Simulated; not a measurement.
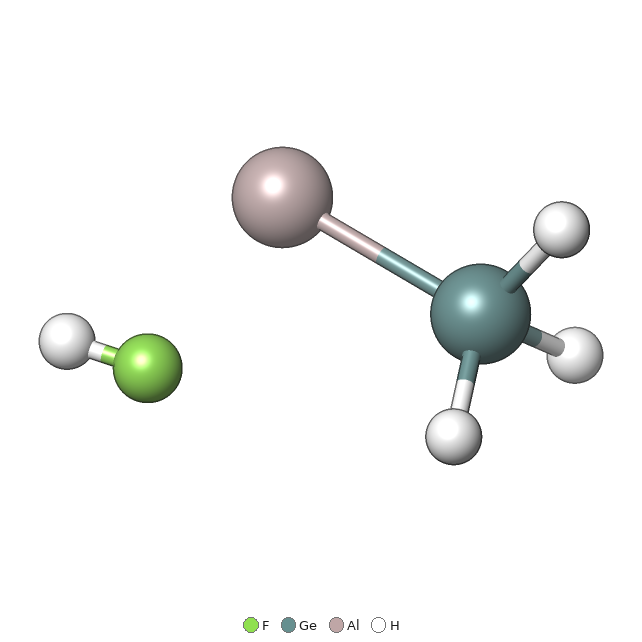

The geometry was computed by an optimisation with PBE0-D4/def2-TZVP. No frequency run is at hand to confirm it as a minimum. Properties computed with RKS PBE0-D4/def2-TZVPP.

Give the HOMO energy (Kohn–Sham orbital) at this level.

−5.42 eV.

Give the HOMO–LUMO gap at this level.

3.49 eV.

Give the dispersion correction at this level.

−10.7 kJ/mol.

Time and hardware: the PBE0-D4/def2-TZVPP run behind this (7 atoms in its input) took 2.2 s of wall time on 2 threads of Arm Neoverse V2. The host was shared, so the time is rough. The program was a development build.
